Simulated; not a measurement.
**Run report: LuBi, single-point calculation**

- system: LuBi (slab, 2 atoms in the cell)
- method: DFT, PBE, dispersion d3bj, plane waves, norm-conserving potentials, no spin polarisation

Figures and captions count atoms from 1; the log counts them from 0 in places.

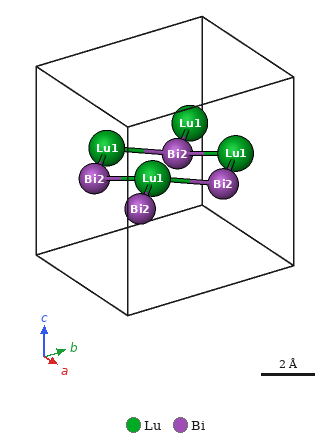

**Figure 1.** The input geometry (ball-and-stick view of the 2 × 2 repeat of the cell, with the vacuum cut short, seen slightly off an axis; atoms are numbered from 1 in the order of the input). Near neighbours in the crystal (not all of them lie inside the picture): Lu has 3 Bi at 2.93 Å; Bi has 3 Lu at 2.93 Å.

### Results in brief

- outcome: converged
- electrons treated: 40
- free energy: −8932.7457 eV
- Fermi energy: −4.105 eV
- gap on the k-point mesh: 1.21 eV
- largest force (length of the vector): 0.008 eV/Å
- hardware: 2 threads of Arm Neoverse V1, 24 GiB of memory available, shared host
- wall time: 35 s (CPU time 69 s)
- peak memory: 2.2 GiB

### Remarks

Settings chosen away from the usual ones: hamiltonian.pseudopotentials set to {"kind": "nc", "accuracy": "standard"}; basis.ecutwfc removed. Spin–orbit coupling is left out, which matters for Bi.

### Input file
```yaml
crystal:
  lattice:
    - [5.0160962222, 0.0, 0.0]
    - [-2.5080481111, 4.3440667563, 0.0]
    - [0.0, 0.0, 28.0]
  atoms:
    - { symbol: Lu, position: [0.3333333333, 0.6666666667, 0.5084959814] }
    - { symbol: Bi, position: [0.6666666667, 0.3333333333, 0.4915040186] }
  periodic: [true, true, false]
kpoints:
  mp_grid: { grid: [6, 6, 1] }
hamiltonian:
  xc: pbe
  dispersion: d3bj
  pseudopotentials: { kind: nc, accuracy: standard }
scf:
  occupations: { method: gaussian, width: 0.02 }
output:
  forces: true
  eigenvalues: true
  stress: true
```

Launched with:
```bash
dft run input.yaml --threads 2 --pin off --max-ram 5632MiB --backend cpu --events-out ev --progress --plain --runs-dir out
```

### Output
```
Engine: dft, aarch64-unknown-linux-gnu
Pseudopotentials: kind: nc
Pseudopotential: Lu, nc, valence charge 25, recommended cutoff 1360.569312 eV (normal), Lu.nc.paw (PseudoDojo's, or run here from an input of PseudoDojo's; its table is named by hamiltonian.pseudopotentials.accuracy)
Pseudopotential: Bi, nc, valence charge 15, recommended cutoff 897.975746 eV (normal), Bi.nc.paw (PseudoDojo's, or run here from an input of PseudoDojo's; its table is named by hamiltonian.pseudopotentials.accuracy)
Functional definition: PBE
  parameter kappa = 0.804
  parameter beta = 0.06672455060314922
  exchange = pbe_x(kappa = kappa, mu = beta*pi^2/3)
  correlation = pbe_c(beta = beta)
Crystal: 2 atoms, lattice volume = 610.127 Å³
Basis set: ecut = 1360.569312 eV, 69289 PW (Γ), exchange–correlation on 128×128×720 points (8 copies of the dense FFT grid, shifted against one another)
Bands: 24, of which v1, the nominal top of the filled ones, is band 20 counted from 1 (19 counted from 0)
Symmetry: 6 space group operations
Space group: P3m1 (ITA 156), of the structure as read, at distance tolerance 8.5e-5 Å
k-points: 7 of 36 (time reversal used)
Non-local potential: Lu, projectors of the file, l = 0: 2, l = 1: 2, l = 2: 2, l = 3: 2
Non-local potential: Bi, projectors of the file, l = 0: 3, l = 1: 2, l = 2: 2, l = 3: 1
Initial density: superposition of atomic densities (neutral atoms: chi_scale 0, normalization atom)
Initial wavefunctions: pseudopotential atomic-orbital guess
Functional: x = pbe(κ = 0.804, μ = 0.2195149727645171), c = pbe(β = 0.06672455060314922)
SCF iter   1: F=—  HF=-8933.628591 eV  |F-HF|=—  |Δ(HF+E_count)|=         —  Δρ=1.26e-2  dr2=3.09e0  ethr=3.10e-3  ⟨swp⟩=14.3  Hψ=1295  notcnv=0
preconditioner: auto → Resta (q_TF=auto, 1.732 Å⁻¹)  ε∞=2.0  [insulator: Δε(μ)=1.915 eV  Ē_g=6.889 eV  σ=0.020 eV  W_gap=1.00  n_scr=68 (ndim 8)  ℏωp=7.1 eV  f_vac=0.800  D(μ)=0.00/eV (n_scr^D=0)  ε∞_Penn≈2.0  vacuum switching on, ρ_ref=3.4e-3 e/Å³]
SCF iter   2: F=—  HF=-8932.836149 eV  |F-HF|=—  |Δ(HF+E_count)|=   7.92e-1  Δρ=7.33e-3  dr2=5.33e-1  ethr=3.10e-3  ⟨swp⟩=4.0  Hψ=393  notcnv=0
SCF iter   3: F=—  HF=-8932.795766 eV  |F-HF|=—  |Δ(HF+E_count)|=   4.04e-2  Δρ=7.08e-3  dr2=3.86e-1  ethr=1.33e-3  ⟨swp⟩=3.7  Hψ=466  notcnv=0
SCF iter   4: F=—  HF=-8932.747693 eV  |F-HF|=—  |Δ(HF+E_count)|=   4.81e-2  Δρ=3.16e-3  dr2=5.29e-2  ethr=9.65e-4  ⟨swp⟩=3.1  Hψ=411  notcnv=0
SCF iter   5: F=—  HF=-8932.743757 eV  |F-HF|=—  |Δ(HF+E_count)|=   3.94e-3  Δρ=6.02e-4  dr2=2.32e-3  ethr=1.32e-4  ⟨swp⟩=3.4  Hψ=389  notcnv=0
SCF iter   6: F=—  HF=-8932.745301 eV  |F-HF|=—  |Δ(HF+E_count)|=   1.54e-3  Δρ=1.78e-4  dr2=2.13e-4  ethr=5.81e-6  ⟨swp⟩=3.0  Hψ=376  notcnv=0
SCF iter   7: F=—  HF=-8932.745542 eV  |F-HF|=—  |Δ(HF+E_count)|=   2.41e-4  Δρ=6.41e-5  dr2=1.74e-5  ethr=5.33e-7  ⟨swp⟩=3.7  Hψ=390  notcnv=0
SCF iter   8: F=—  HF=-8932.745724 eV  |F-HF|=—  |Δ(HF+E_count)|=   1.82e-4  Δρ=2.01e-5  dr2=1.53e-6  ethr=4.35e-8  ⟨swp⟩=2.9  Hψ=357  notcnv=0
SCF iter   9: F=-8932.745725 eV  HF=-8932.745725 eV  |F-HF|=1.25e-7  |Δ(HF+E_count)|=   1.26e-6  Δρ=3.57e-6  dr2=7.45e-8  ethr=2.50e-10  ⟨swp⟩=11.4  Hψ=1444  notcnv=0
SCF 1 converged in 9 iterations: F = -8932.745725 eV  dr2 = 7.45e-8
SCF converged after 9 iterations
Free energy (F): -8932.745725 eV
Harris-Foulkes:  -8932.745725 eV  (|F-HF|=1.25e-7)
Internal energy: -8932.745725 eV  (E = F + TS)
E sigma→0 (E₀):  -8932.745725 eV
Fermi energy:    -4.105060 eV
--- Per-component energies (eV) ---
  E_band       = -771.812073
  E_kinetic    = 5246.369033
  E_local      = -51094.302761  (includes V_loc(G=0)·N_el)
  E_nonlocal   = -1891.328785
  E_hartree    = 24057.319157
  E_xc         = -1591.093603
  E_vxc        = -1147.173963  (∫ρ·V_xc dr)
  E_ewald      = 16340.549702
  E_disp       = -0.258467  (pairwise vdW)
  E_smearing   = -0.000000  (= −TS)
  E_closure    = 0.000000  (closes the sum)
  Σ components = -8932.745725   (vs F -8932.745725, Δ=0.00e0)
--- Forces (eV/Å), atoms counted from 1 ---
  atom   1  Lu     0.00000000    -0.00000000    -0.00759941
  atom   2  Bi     0.00000000     0.00000000     0.00751013
  max |Σ_I F_I| component: 8.93e-5 eV/Å
--- 2D stress c σ (N/m, compression-positive) ---
       -0.230832       0.000000       0.000000
        0.000000      -0.230832       0.000000
        0.000000       0.000000       0.000000
  P = ½ c Tr σ = -0.2308 N/m
--- Band table (eV; the first three rows and the last of 7) ---
  k-point 0: bands = ["-61.4826", "-32.3113", "-32.0036", "-32.0036", "-25.5596", "-25.5596", "-25.5259", "-25.5172", "-25.5172", "-14.0881", "-10.1526", "-10.1220", "-10.1220", "-10.0392", "-10.0392", "-9.9171", "-9.9057", "-5.3448", "-5.3448", "-5.1093", "-3.4984", "-1.9915", "-1.9915", "-1.3552"]
  k-point 1: bands = ["-61.4826", "-32.3112", "-32.0045", "-32.0030", "-25.5672", "-25.5625", "-25.5235", "-25.5170", "-25.5166", "-13.9957", "-10.1524", "-10.1224", "-10.1213", "-10.0391", "-10.0386", "-9.9183", "-9.9082", "-5.8970", "-5.2129", "-4.9605", "-3.1782", "-2.0402 (-2.0402°)", "-1.9622", "-1.0633"]
  k-point 2: bands = ["-61.4825", "-32.3109", "-32.0061", "-32.0017", "-25.5805", "-25.5680", "-25.5207", "-25.5167", "-25.5153", "-13.8002", "-10.1521", "-10.1232", "-10.1197", "-10.0384", "-10.0376", "-9.9207", "-9.9166", "-6.5295", "-4.9068", "-4.8224", "-2.8553", "-2.1005", "-2.0428", "-1.7378"]
  k-point 6: bands = ["-61.4825", "-32.3108", "-32.0065", "-32.0015", "-25.5841", "-25.5782", "-25.5168", "-25.5165", "-25.5164", "-13.6446", "-10.1519", "-10.1252", "-10.1166", "-10.0371", "-10.0368", "-9.9329", "-9.9176", "-6.5390", "-5.3901", "-4.7120", "-2.8343", "-2.4362", "-2.2298", "-1.1968"]
  ° read free of the cell's end (the report's vacuum.weakly_bound_levels)
```
